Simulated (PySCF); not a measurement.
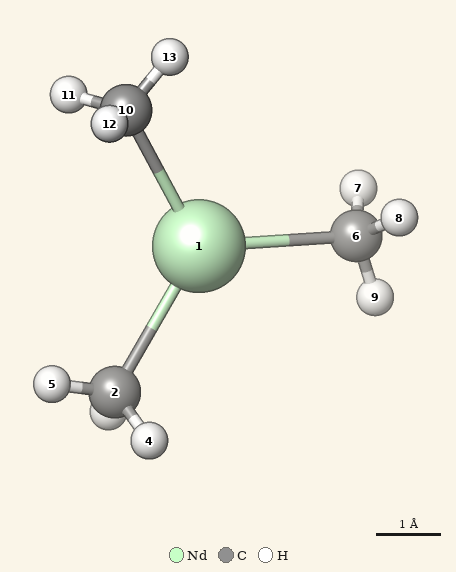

This is the input geometry for a relaxation of C3H9Nd (charge −1). A ball-and-stick model, seen at a tilt.

All numbers below come from RKS PBE0, Nd lcecp-0-SVP with ECP50, C def2-SVP, H def2-SVP; non-relativistic Hamiltonian with scalar-relativistic core potentials; density fitting in PySCF 2.14.0.

Input file:
```
mol = gto.M(atom='''
Nd     0.00000     0.00000     0.00000
C      2.66240    -0.00000     0.00000
H      3.02566     0.51382    -0.89000
H      3.02566     0.51382     0.89000
H      3.02566    -1.02768     0.00000
C     -1.33120     2.30570     0.00000
H     -1.95781     2.36339    -0.89000
H     -1.95781     2.36339     0.89000
H     -0.62284     3.13414     0.00000
C     -1.33120    -2.30570     0.00000
H     -1.06785    -2.87721    -0.89000
H     -1.06785    -2.87721     0.89000
H     -2.40282    -2.10646     0.00000''',
    basis={'Nd': 'lcecp-0-SVP', 'C': 'def2-SVP', 'H': 'def2-SVP'},
    ecp={'Nd': 'lcecp-0-SVP'},
    charge=-1, spin=0)
mf = dft.RKS(mol, xc='PBE0')
mf.grids.atom_grid = (50, 194)  # f atoms: at least (60, 302), unpruned
mf = mf.density_fit()  # Nd AutoAux, C def2-universal-JKFIT, H def2-universal-JKFIT
mf.conv_tol = 1e-08; mf.max_cycle = 55
mf.kernel(dm0)
# quasi-Newton relaxation in Cartesian coordinates to a largest gradient under 0.00045 Eh/bohr, steps kept in the point group
```

Run as
```bash
OMP_NUM_THREADS=2 python run.py
```

> Predict the outcome.

The largest moves after the best rigid fit, 0.19 Å, are those of H5, H9 and H13. By element the largest moves are H 0.19 Å, C 0.09 Å. Nd stays in place. Some distances before and after: Nd1–C10 2.662 → 2.753 Å, C10–H11 1.090 → 1.114 Å. Among the angles between lasting bonds that change: H11–C10–H12 109.5° → 104.1°, Nd1–C10–H13 109.5° → 114.6°, H11–C10–H13 109.5° → 104.6°. Over 8 geometry steps the energy falls by 24.2 kJ/mol. Largest force component: 0.82 eV/Å at the start, 0.0033 eV/Å at the end. Cost: 48 s on 2 threads of Intel(R) Xeon(R) Platinum 8488C (Sapphire Rapids) (shared host), peak memory 1.6 GiB.

Final geometry:

```xyz
13

Nd    0.0000    0.0000    0.0000
C     2.7527   -0.0057    0.0000
H     3.2042    0.5101   -0.8786
H     3.2042    0.5101    0.8786
H     3.2150   -1.0188    0.0000
C    -1.3714    2.3868    0.0000
H    -2.0439    2.5199   -0.8786
H    -2.0439    2.5199    0.8786
H    -0.7252    3.2937    0.0000
C    -1.3813   -2.3811    0.0000
H    -1.1604   -3.0300   -0.8786
H    -1.1604   -3.0300    0.8786
H    -2.4898   -2.2749    0.0000
```

After the run, drawn alike:

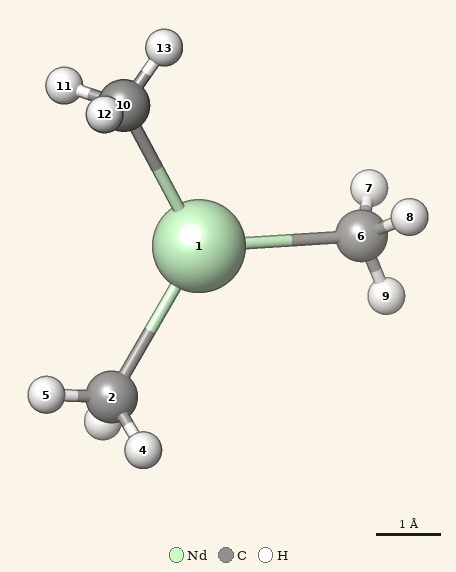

Limits of the set-up: the basis has no diffuse functions, which an anion needs.
